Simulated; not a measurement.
CH₃F₂GeSn (charge +1)

Input file:

```
crystal:
  periodic: [false, false, false]
  atoms:
    - {symbol: C, position_ang: [-2.037173, -0.965676, -0.842156]}
    - {symbol: F, position_ang: [-3.034530, 1.244792, 1.199840]}
    - {symbol: F, position_ang: [-3.816746, 1.647292, -1.063930]}
    - {symbol: Ge, position_ang: [-4.669505, 1.653313, 0.534650]}
    - {symbol: Sn, position_ang: [-1.455651, 1.111690, -0.672588]}
    - {symbol: H, position_ang: [-2.892015, -1.067978, -1.531196]}
    - {symbol: H, position_ang: [-1.204177, -1.572157, -1.232167]}
    - {symbol: H, position_ang: [-2.323046, -1.364597, 0.145302]}
basis:
  gaussian: {orbitals: def2-TZVPD}
total_charge: 1
hamiltonian: {xc: pbe0}
output: {forces: true, orbitals: {seedname: orbitals}}
```

Command:

```sh
dft run input.yaml --threads 2 --pin off --max-ram 4350MiB --events-out events.jsonl --progress --plain --runs-dir runs
```

Geometry: PBE0-D3(BJ)/def2-SVP; core potentials replace the inner electrons of Sn.

All numbers below come from isolated molecule in a Gaussian basis; Kohn-Sham density functional theory, functional PBE0.

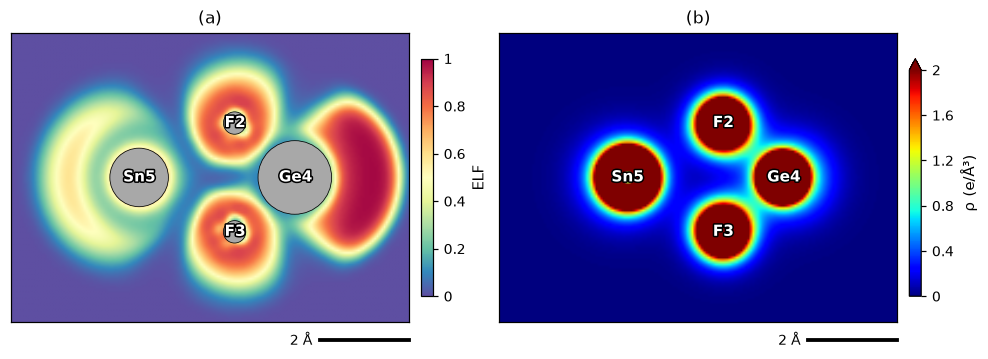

Figure 1. (a) ELF; (b) electron density on the plane of atoms F2, Ge4 and F3. Grey discs cover the atomic cores in the ELF map.

### What does the map show?

Atoms in the plane: F, Ge and Sn. Ge–F (1.81 Å): ρ at the midpoint is about 0.83 e/Å³; the ELF peaks at about 0.80 in the valence shell of F, 0.6 Å from its nucleus, and is about 0.25 at the midpoint. The ELF also peaks beside F3 and F2, away from the bonds: lone-pair regions.

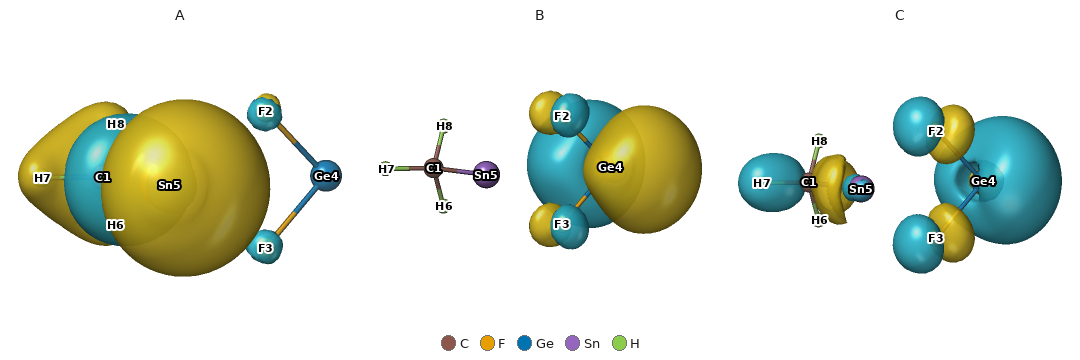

Figure 2. Three frontier orbitals at ±0.1 Å⁻³ᐟ² (yellow and cyan are the two phases), in no order.

### Which picture is the HOMO−1, the HOMO and the LUMO?

C is the HOMO−1 (−14.50 eV). Its weight (Hirshfeld) is mainly on Ge4 (about 55 %), F2 (about 15 %), F3 (about 15 %) and Sn5 (about 5 %). A is the HOMO (−11.44 eV). By Hirshfeld shares it lies mainly on Sn5 (about 55 %) and C1 (about 30 %). B is the LUMO (−7.68 eV). It lies mainly on Ge4 (about 90 %).

### What is the HOMO–LUMO gap?

3.76 eV between the orbital energies.

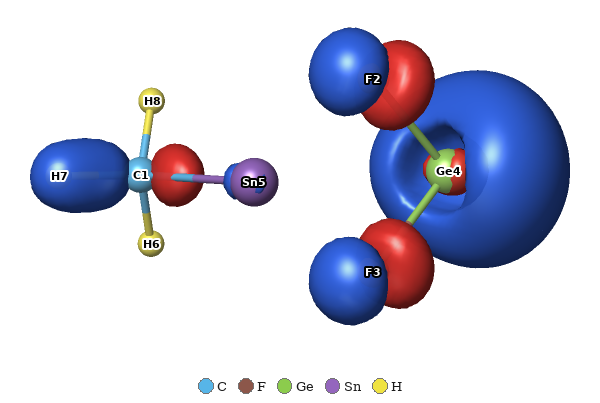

Figure 3. The HOMO−1 at ±0.15 Å⁻³ᐟ² (red and blue are the two phases), seen across its widest extent.

### What is the character of this orbital?

It lies mainly on Ge4 (about 55 %), F2 (about 15 %), F3 (about 15 %) and Sn5 (about 5 %). Its energy is −14.50 eV.

Time and hardware: the run behind this (8 atoms in its input) took 16 s (wall time) on 2 threads of Arm Neoverse V2. The host was shared with other jobs. The program was a development build.
